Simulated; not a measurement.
# TiB2SbC3: from a guess to a relaxed structure

Where does this trial cell of TiB2SbC3 go when cell and atoms are let free?

Computed with an electronic-structure code (DFT PBE, scalar-relativistic, plane waves, PAW, unless a step's input says otherwise).

## (1) The starting structure

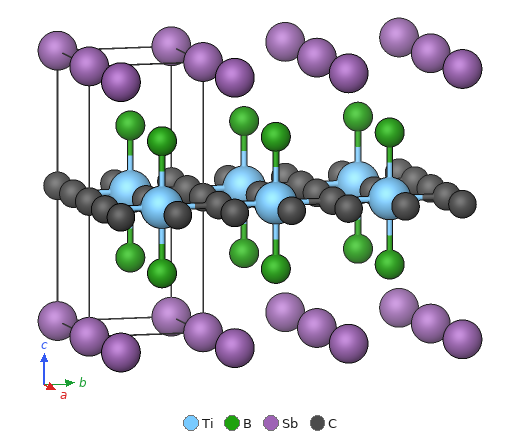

The starting structure, seen slightly off an axis (titanium blue, boron green, antimony purple, carbon dark grey). 2×3×1 cells are drawn. Atoms on the faces are drawn again on the opposite ones.

Coordinates:

```cif
data_structure
_symmetry_space_group_name_H-M 'P 1'
_symmetry_Int_Tables_number 1
_cell_length_a 3.4559
_cell_length_b 3.4559
_cell_length_c 7.9832
_cell_angle_alpha 90.000
_cell_angle_beta 90.000
_cell_angle_gamma 90.000
_cell_volume 95.34
loop_
_atom_site_label
_atom_site_type_symbol
_atom_site_fract_x
_atom_site_fract_y
_atom_site_fract_z
_atom_site_occupancy
Ti1 Ti 0.50000 0.50000 0.50000 1
B1 B 0.50000 0.50000 0.25583 1
B2 B 0.50000 0.50000 0.74417 1
Sb1 Sb 0.00000 0.00000 0.00000 1
C1 C 0.00000 0.50000 0.50000 1
C2 C 0.50000 0.00000 0.50000 1
C3 C 0.00000 0.00000 0.50000 1
```

The cell is invented: random cell by space group and Wyckoff sites (P4/mmm, No. 123). Lengths come from tabulated atomic sizes and are only a guess.

## (2) The guess as it stands, on a coarse mesh

The input, input.yaml:

```yaml
crystal:
  lattice:
    - [3.45589415, 0.0, 0.0]
    - [0.0, 3.45589415, 0.0]
    - [0.0, 0.0, 7.98318327]
  atoms:
    - { symbol: Ti, position: [0.5, 0.5, 0.5] }
    - { symbol: B, position: [0.5, 0.5, 0.25582592] }
    - { symbol: B, position: [0.5, 0.5, 0.74417408] }
    - { symbol: Sb, position: [0.0, 0.0, 0.0] }
    - { symbol: C, position: [0.0, 0.5, 0.5] }
    - { symbol: C, position: [0.5, 0.0, 0.5] }
    - { symbol: C, position: [0.0, 0.0, 0.5] }
basis:
  ecutwfc: 420
kpoints:
  mp_grid: { grid: [6, 6, 2] }
hamiltonian:
  xc: pbe
scf:
  occupations: { method: gaussian, width: 0.1 }
  lower_state_search: "off"
output:
  forces: true
  stress: true
  eigenvalues: true
```

Command:

```console
> dft run input.yaml --threads 1 --pin off --max-ram 2048MiB --backend cpu --events-out ev --progress --plain --runs-dir out
```

Output (excerpt; [...] marks lines left out):

```text
[...]
SCF converged after 8 iterations
Free energy (F): -10026.884974 eV
[...]
E sigma→0 (E₀):  -10026.869137 eV
Entropy (-TS):   -0.031674 eV (-4.525 meV/atom)
Fermi energy:    8.493138 eV
[...]
--- Forces (eV/Å), atoms counted from 1 ---
  atom   1  Ti     0.00000000    -0.00000000    -0.00000000
  atom   2  B      0.00000000     0.00000000    -4.07909406
  atom   3  B     -0.00000000     0.00000000     4.07909406
  atom   4  Sb     0.00000000     0.00000000     0.00000000
  atom   5  C     -0.00000000     0.00000000     0.00000000
  atom   6  C     -0.00000000    -0.00000000    -0.00000000
  atom   7  C     -0.00000000     0.00000000     0.00000000
[...]
--- Stress (GPa, compression-positive) ---
       37.855870       0.000000       0.000000
        0.000000      37.855870      -0.000000
        0.000000      -0.000000      10.995867
  P = ⅓ Tr σ = 28.9025 GPa (289.025 kbar)
--- Band table (eV; the first three rows and the last of 20) ---
[...]
```

Run time: 2.7 s. Hardware: 1 thread of Intel Xeon Platinum 8375C at 2.90GHz (Ice Lake), shared host; peak memory 0.44 GiB.

Read-out: pressure 28.9 GPa, largest force 4.08 eV/Å, gap on this mesh none (metal). A cheap, loose relaxation comes first.

(Part 1 of 4 ends here.)
